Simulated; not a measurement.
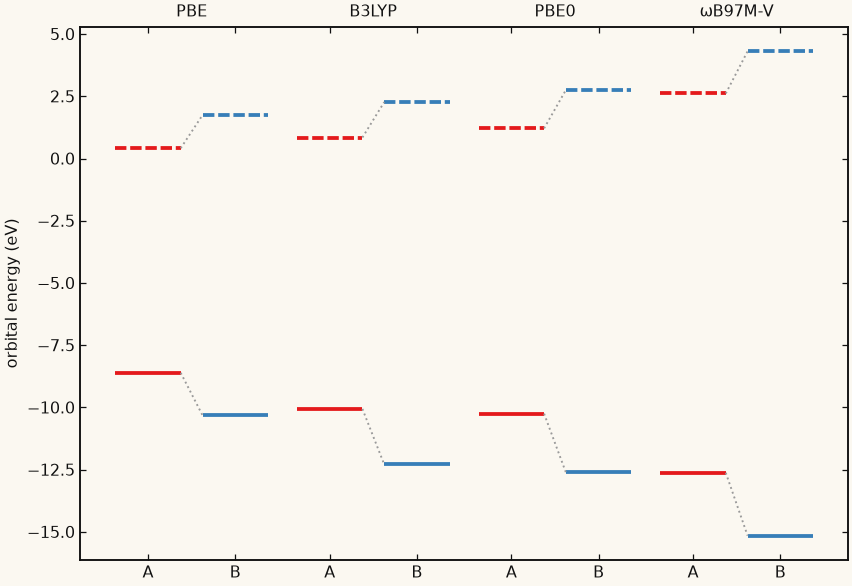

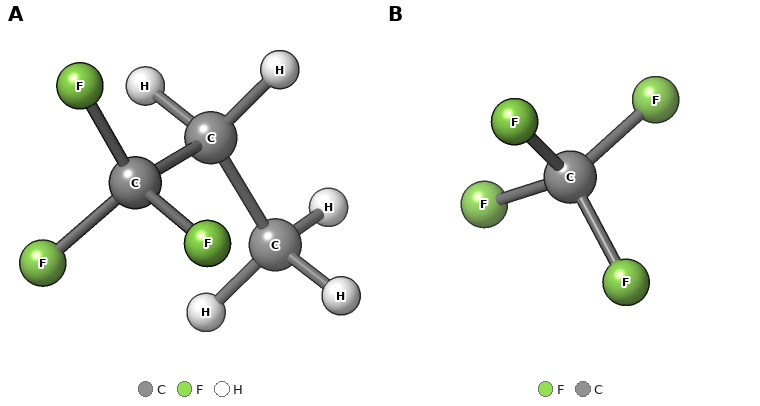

One change: A, C₃H₅F₃ (SMILES CCC(F)(F)F), becomes B, CF₄ (SMILES FC(F)(F)F). C₂H₅ on C is replaced by F. HOMO (solid) and LUMO (dashed) computed in def2-TZVPP at PBE0-D4/def2-TZVP geometries, both minima by their frequencies, gas phase. Empty levels above zero depend strongly on the basis.

What does the change do to HOMO and LUMO?

Answer. PBE: the HOMO falls by 1.71 eV, the LUMO rises by 1.33 eV, and the separation goes from 9.03 to 12.06 eV. B3LYP: the HOMO falls by 2.23 eV, the LUMO rises by 1.42 eV, and the separation goes from 10.90 to 14.56 eV. PBE0: the HOMO falls by 2.36 eV, the LUMO rises by 1.54 eV, and the separation goes from 11.46 to 15.37 eV. ωB97M-V: the HOMO falls by 2.53 eV, the LUMO rises by 1.69 eV, and the separation goes from 15.24 to 19.46 eV.

Do the functionals agree on the effect?

Answer. They agree on the direction for both levels; the HOMO shift lies between −2.53 and −1.71 eV and the LUMO shift between 1.33 and 1.69 eV, while the separations themselves differ by up to 7.4 eV between functionals.
